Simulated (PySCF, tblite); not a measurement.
# C₃H₁₀Ge₂Si: geometry, infrared bands and NMR shifts

What infrared bands and NMR shifts should C₃H₁₀Ge₂Si (`C#[C][Ge@@H]([CH3])[SiH2][GeH3]`) show?

Programs: tblite 0.8.0 and PySCF 2.14.0, with density-fitted response routines of our own. Each step states its level of theory. These are calculated values for one molecule in the gas phase, unless marked as measured. Atoms are numbered from 0 throughout.

### 1 Starting geometry

16 atoms, charge 0, multiplicity 1; geometry from: force field or distance geometry start.

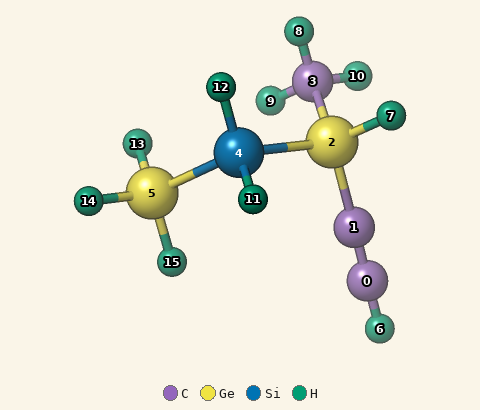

The starting geometry (carbon purple, germanium yellow, silicon blue, hydrogen teal), atoms numbered.

### 2 Optimising the geometry with GFN2-xTB

The job: settings as JSON, then the geometry in Å.

```
{"job": {"kind": "relax", "xc": "GFN2-xTB", "basis": "xTB"}, "charge": 0, "multiplicity": 1}
C     -2.507600     1.837600    -0.401200
C     -1.959000     0.871100     0.023000
Ge    -1.057800    -0.665100     0.715300
C     -0.640700    -1.855100    -0.763700
Si     0.894500    -0.000200     1.741800
Ge     2.213600     1.078900     0.172200
H     -3.008900     2.699000    -0.784400
H     -1.970300    -1.381400     1.740600
H     -0.103800    -2.755900    -0.358900
H      0.006500    -1.338200    -1.479600
H     -1.579600    -2.183200    -1.258300
H      0.584200     0.918000     2.841100
H      1.599000    -1.177800     2.259600
H      2.534600     0.103200    -0.991200
H      3.536300     1.546700     0.845500
H      1.451300     2.311300    -0.363700
```

The run is started by

```sh
$ OMP_NUM_THREADS=1 python probes_run.py task.json out
```

This one command runs all jobs of the session in turn.

What it wrote:

```text
step      E/eV     max force
  0    -462.68941    1.993
  1    -462.68426    4.375
  2    -462.79306    0.625
  3    -462.82842    0.602
  4    -462.87617    1.052
  5    -462.89723    0.555
  6    -462.91118    0.320
  7    -462.92413    0.515
  8    -462.93705    0.616
  9    -462.94660    0.342
 10    -462.95190    0.204
 11    -462.95445    0.163
 12    -462.95637    0.167
 13    -462.95844    0.158
 14    -462.96062    0.172
 15    -462.96243    0.132
 16    -462.96339    0.103
 17    -462.96374    0.046
 18    -462.96391    0.040
 19    -462.96414    0.066
 20    -462.96443    0.076
 21    -462.96472    0.050
 22    -462.96492    0.033
 23    -462.96506    0.033
 24    -462.96521    0.045
 25    -462.96543    0.051
 26    -462.96569    0.060
 27    -462.96591    0.047
 28    -462.96605    0.028
 29    -462.96615    0.029
 30    -462.96627    0.048
 31    -462.96648    0.077
 32    -462.96681    0.096
 33    -462.96722    0.086
 34    -462.96759    0.047
 35    -462.96784    0.035
 36    -462.96804    0.039
 37    -462.96828    0.057
 38    -462.96854    0.058
 39    -462.96876    0.033
 40    -462.96891    0.034
 41    -462.96905    0.032
 42    -462.96920    0.046
 43    -462.96936    0.045
 44    -462.96948    0.029
 45    -462.96955    0.022
 46    -462.96962    0.029
 47    -462.96973    0.032
 48    -462.96986    0.041
 49    -462.96999    0.034
 50    -462.97009    0.026
 51    -462.97018    0.026
 52    -462.97026    0.024
 53    -462.97035    0.029
 54    -462.97043    0.024
 55    -462.97050    0.023
 56    -462.97057    0.021
 57    -462.97064    0.021
 58    -462.97068    0.015
 59    -462.97071    0.012
 60    -462.97073    0.014
 61    -462.97076    0.018
 62    -462.97080    0.026
 63    -462.97087    0.030
 64    -462.97095    0.024
 65    -462.97099    0.011
 66    -462.97101    0.009
```

The steps of the relaxation: (not every step is listed) (the energy doesn't fall at every step)

```
step  energy from step 0 (eV)  largest force (eV/Å)
   0                   0.0000                1.9929
   1                   0.0052                4.3755
   2                  -0.1037                0.6250
   3                  -0.1390                0.6019
   4                  -0.1868                1.0524
   5                  -0.2078                0.5545
   6                  -0.2218                0.3204
   7                  -0.2347                0.5151
   8                  -0.2476                0.6158
  13                  -0.2690                0.1576
  18                  -0.2745                0.0401
  23                  -0.2756                0.0326
  28                  -0.2766                0.0283
  33                  -0.2778                0.0857
  38                  -0.2791                0.0582
  43                  -0.2799                0.0448
  48                  -0.2804                0.0406
  53                  -0.2809                0.0288
  58                  -0.2813                0.0150
  61                  -0.2813                0.0177
  62                  -0.2814                0.0260
  63                  -0.2815                0.0297
  64                  -0.2815                0.0237
  65                  -0.2816                0.0114
  66                  -0.2816                0.0095
```

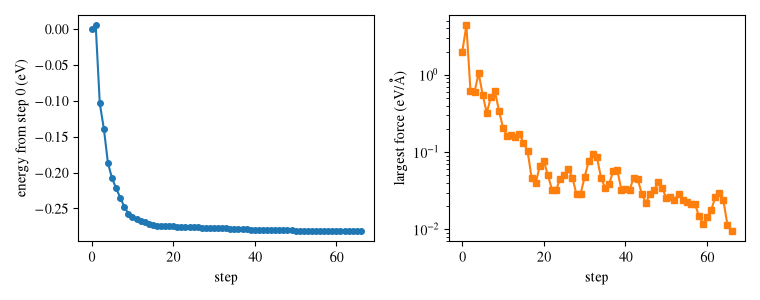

Energy and largest force along the relaxation.

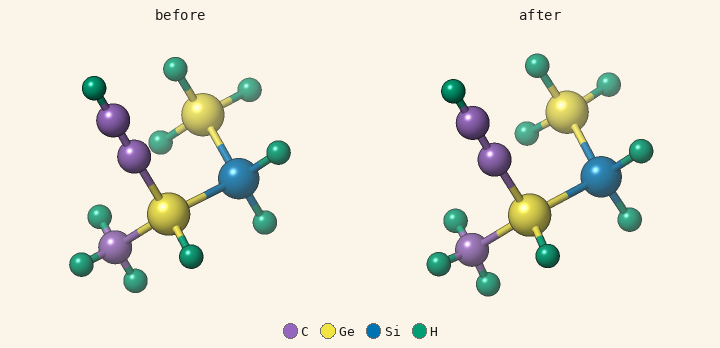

Before and after, at one scale.

Close pairs (by a distance rule), those that changed most:

```
   bond  before (Å)  after (Å)  change (Å)
Ge5–H14       1.556      1.500      -0.056
Ge5–H13       1.552      1.502      -0.050
Ge2–Si4       2.304      2.353      +0.049
Ge5–H15       1.545      1.499      -0.046
  C3–H8       1.124      1.087      -0.037
 Ge2–C3       1.944      1.979      +0.035
 Ge2–H7       1.548      1.521      -0.027
 C3–H10       1.111      1.087      -0.024
```

The final coordinates are the input of the step that follows.

### 3 Harmonic vibrations with GFN2-xTB

The job: settings as JSON, then the geometry in Å.

```
{"job": {"kind": "ir", "xc": "GFN2-xTB", "basis": "xTB"}, "charge": 0, "multiplicity": 1}
C     -2.551751     1.771325    -0.391888
C     -2.006792     0.797029     0.056998
Ge    -1.044754    -0.702444     0.738787
C     -0.752464    -1.913937    -0.798497
Si     0.927202     0.035700     1.789083
Ge     2.301043     1.125033     0.244998
H     -3.045120     2.615158    -0.784609
H     -2.042892    -1.372575     1.670911
H     -0.277244    -2.838508    -0.479564
H     -0.107102    -1.438640    -1.534575
H     -1.691230    -2.164825    -1.286088
H      0.615221     0.946181     2.893956
H      1.641863    -1.109654     2.363261
H      2.738497     0.286669    -0.922416
H      3.598698     1.646240     0.788736
H      1.689229     2.326191    -0.410978
```

What it wrote:

```text
mode    cm-1     km/mol
  1     -10.3      0.41
  2      25.9      0.27
  3      48.0      0.90
  4      76.4      0.54
  5     111.5      0.19
  6     119.7      1.61
  7     128.9      0.19
  8     235.6     13.59
  9     269.7     30.99
 10     306.5     12.77
 11     314.3     33.22
 12     381.9     14.84
 13     403.2      2.29
 14     409.7      3.15
 15     500.6     39.83
 16     564.9     41.35
 17     575.4     60.80
 18     586.8    180.15
 19     625.0    563.06
 20     642.7     87.89
 21     670.4     33.62
 22     688.1     85.42
 23     769.6    368.93
 24     777.9    111.57
 25     814.8    243.59
 26     829.5    180.65
 27     889.7    114.56
 28     892.3    133.87
 29    1326.4      1.70
 30    1463.3      0.15
 31    1464.8      0.78
 32    1844.4    576.31
 33    1930.5    247.85
 34    2015.5    474.75
 35    2029.6    452.08
 36    2180.0      6.24
 37    2210.2    303.80
 38    2225.8    358.50
 39    3000.9     33.07
 40    3009.7     26.95
 41    3012.4     16.06
 42    3339.1      0.74
```

Which atoms move in the most intense modes:

```
cm⁻¹  km/mol                                  atoms
 625   563.1            H12 36 %, H11 21 %, H7 17 %
 770   368.9  H12 23 %, H11 22 %, H10 20 %, H8 15 %
1844   576.3                                H7 99 %
1930   247.8           H13 42 %, H14 32 %, H15 25 %
2016   474.8                     H13 54 %, H14 37 %
2030   452.1                     H15 67 %, H14 29 %
2210   303.8                               H12 94 %
2226   358.5                               H11 94 %
```

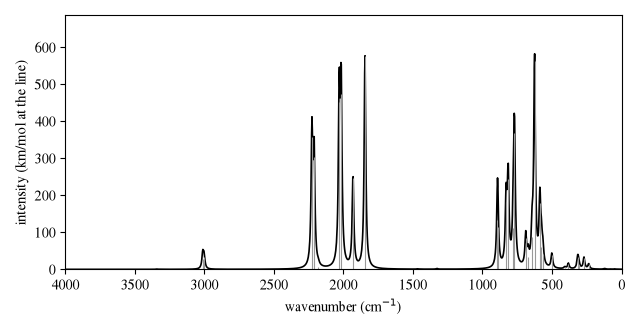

The infrared spectrum from these modes, unscaled. Lines are broadened to a width of 14 cm⁻¹ (Lorentzian).

### 4 NMR shieldings: PBE0/pcSseg-1

Settings changed since step 3:

```diff
@@ -1,2 +1,2 @@
-{"job": {"kind": "ir", "xc": "GFN2-xTB", "basis": "xTB"}, "charge": 0, "multiplicity": 1}
+{"job": {"kind": "nmr", "xc": "PBE0", "basis": "pcSseg-1"}, "charge": 0, "multiplicity": 1}
 C     -2.551751     1.771325    -0.391888
```

With the program's defaults for keys left out, this is: GIAO PBE0/pcSseg-1 NMR shielding, non-relativistic, gas phase.

What it wrote:

```text
coarse grid: 61504 points
cycle   1  E = -4562.3899217945  dE = -1.025e+00  |g| = 1.248e+00  |ddm| = 3.916e+00
cycle   2  E = -4562.3482656975  dE =  4.166e-02  |g| = 1.251e+00  |ddm| = 1.394e+00
cycle   3  E = -4562.5085187963  dE = -1.603e-01  |g| = 1.139e-01  |ddm| = 8.599e-01
cycle   4  E = -4562.5101664211  dE = -1.648e-03  |g| = 4.269e-02  |ddm| = 1.137e-01
cycle   5  E = -4562.5105145040  dE = -3.481e-04  |g| = 1.561e-02  |ddm| = 3.588e-02
cycle   6  E = -4562.5105746501  dE = -6.015e-05  |g| = 4.393e-03  |ddm| = 1.471e-02
cycle   7  E = -4562.5105784873  dE = -3.837e-06  |g| = 6.920e-04  |ddm| = 3.659e-03
final grid: 125352 points
cycle   8  E = -4562.5106180140  dE = -5.251e-08  |g| = 7.837e-04  |ddm| = 2.951e-03
cycle   9  E = -4562.5106179643  dE =  4.966e-08  |g| = 1.001e-03  |ddm| = 1.675e-03
cycle  10  E = -4562.5106181288  dE = -1.645e-07  |g| = 1.285e-04  |ddm| = 8.430e-04
cycle  11  E = -4562.5106181322  dE = -3.380e-09  |g| = 4.918e-05  |ddm| = 1.089e-04
cycle  12  E = -4562.5106181328  dE = -6.303e-10  |g| = 4.417e-06  |ddm| = 4.523e-05
converged SCF energy = -4562.5106181328

GIAO shielding tensors (ppm)
atom      isotropic    diamagn.    paramagn.     s11        s22        s33       span
  0 C       82.103     261.065    -178.961     -3.960      0.025    250.244    254.204
  1 C       97.883     270.291    -172.408     -2.808      3.173    293.284    296.092
  2 Ge    1526.186    2755.544   -1229.358   1471.219   1517.957   1589.381    118.162
  3 C      188.368     250.807     -62.439    180.372    189.962    194.771     14.399
  4 Si     461.314     879.906    -418.591    451.900    460.135    471.908     20.008
  5 Ge    1708.023    2757.556   -1049.533   1686.901   1695.470   1741.697     54.796
  6 H       29.859      34.110      -4.252     24.207     24.644     40.725     16.518
  7 H       27.001      27.636      -0.635     20.505     21.353     39.143     18.638
  8 H       31.492      29.572       1.920     26.201     28.167     40.107     13.906
  9 H       31.057      32.066      -1.009     25.409     29.981     37.780     12.372
 10 H       30.926      28.659       2.266     25.469     27.718     39.590     14.121
 11 H       28.057      27.745       0.312     23.792     25.594     34.784     10.991
 12 H       28.212      27.938       0.274     23.974     25.729     34.933     10.959
 13 H       28.529      30.221      -1.692     21.327     24.022     40.239     18.912
 14 H       28.445      28.780      -0.335     21.534     22.160     41.640     20.106
 15 H       28.403      30.517      -2.114     21.141     23.968     40.101     18.960
```

Run time: 73 s. Hardware: 1 thread of Arm Neoverse N1, shared host; peak memory 0.88 GiB.

The references, computed at this level on geometries of the same kind, shield at (ppm): ¹H TMS 31.72, ¹³C TMS 186.9, ²⁹Si TMS 349.2, ⁷³Ge GeMe4 1331. Their shielding less the atom's gives the shift. The references are single molecules in the gas phase. Atoms listed in one row are averaged.

```
        atoms                                environment  σ (ppm)  δ (ppm)
           C0                     terminal alkyne carbon     82.1    104.8
           C1                              alkyne carbon     97.9     89.0
           C3                 methyl carbon bonded to Ge    188.4     -1.4
           H7  hydrogen on a germanium bonded to 2 C, Si    27.00     4.72
          H11       hydrogen on a silicon bonded to 2 Ge    28.06     3.66
          H12       hydrogen on a silicon bonded to 2 Ge    28.21     3.51
H13, H14, H15       hydrogen on a germanium bonded to Si    28.46     3.26
           H6       hydrogen on a terminal alkyne carbon    29.86     1.86
  H8, H9, H10   hydrogen on a methyl carbon bonded to Ge    31.16     0.56
          Ge2             germanium bonded to 2 C, Si, H     1526     -195
          Ge5                germanium bonded to Si, 3 H     1708     -377
          Si4                silicon bonded to 2 Ge, 2 H    461.3   -112.2
```

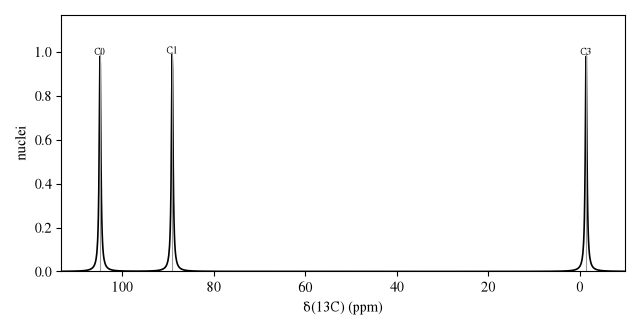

¹³C lines at the computed shifts, without couplings. Lines are broadened to a width of 0.43 ppm (Lorentzian).

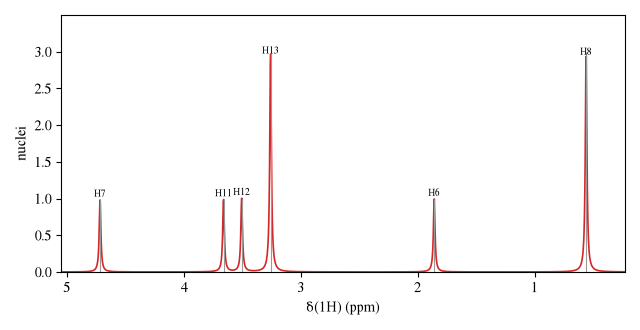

¹H lines at the computed shifts, without couplings. Lines are broadened to a width of 0.02 ppm (Lorentzian).

The run also stored atomic charges by several schemes (e):

```
atoms  Mulliken    IAO  Hirshfeld  ESP fit
   C0     -0.33  -0.21      -0.10    -0.33
   C1     -0.14  -0.29      -0.16    -0.21
  Ge2      0.30   0.55       0.30     0.50
   C3     -0.53  -0.66      -0.20    -0.49
  Si4      0.39   0.19       0.16    -0.01
  Ge5     -0.17   0.19       0.19     0.23
```

Hirshfeld charges:

C0 -0.10; C1 -0.16; Ge2 0.30; C3 -0.20; Si4 0.16; Ge5 0.19; H6 0.09; H7 -0.07; H8 0.04; H9 0.04; H10 0.05; H11 -0.07; H12 -0.07; H13 -0.07; H14 -0.07; H15 -0.07

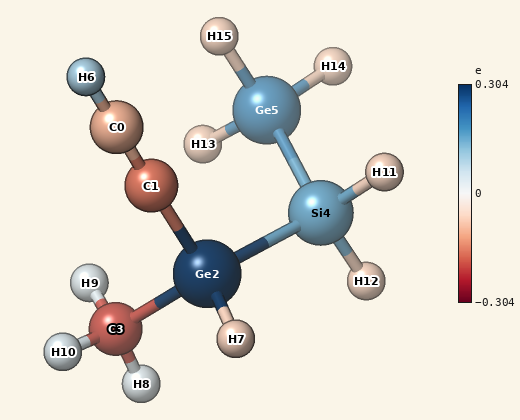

Hirshfeld charges, as colours on the atoms.

Mayer bond orders: C0–C1 2.70, C1–Ge2 0.76, Ge2–C3 1.01, Ge2–Si4 0.90, Si4–Ge5 0.90.

### 5 Summary of results

| quantity | value |
| --- | --- |
| strongest single infrared mode (GFN2-xTB) | 1844 cm⁻¹, 576 km/mol |
| zero-point energy (GFN2-xTB) | 62.5 kcal/mol |
| ¹³C shifts against TMS (PBE0/pcSseg-1) | 104.8, 89.0, -1.4 ppm |
| ¹H shifts against TMS (PBE0/pcSseg-1, means over atoms taken as alike) | 4.72, 3.66, 3.51, 3.26, 1.86, 0.56 ppm |
| ⁷³Ge shifts against GeMe4 (PBE0/pcSseg-1) | -195, -377 ppm |
| ²⁹Si shifts against TMS (PBE0/pcSseg-1) | -112.2 ppm |

Relaxing lowered the energy by 0.282 eV in 66 steps; the close pair that moved most is Ge5–H14, from 1.556 to 1.500 Å. The lowest mode is slightly imaginary (10i cm⁻¹), a soft motion within the noise of the Hessian, so the minimum is not strictly shown. The strongest single mode, at 1844 cm⁻¹, moves mainly H7. GFN2-xTB is a fitted tight-binding method: band positions and strengths are rough. Its intensities can rank the bands wrongly. At PBE0/pcSseg-1: The largest span, 296 ppm, is at C1, where the paramagnetic term is -172 ppm. Spin-orbit coupling is left out, which matters for shieldings and couplings at and beside the heavy atoms.
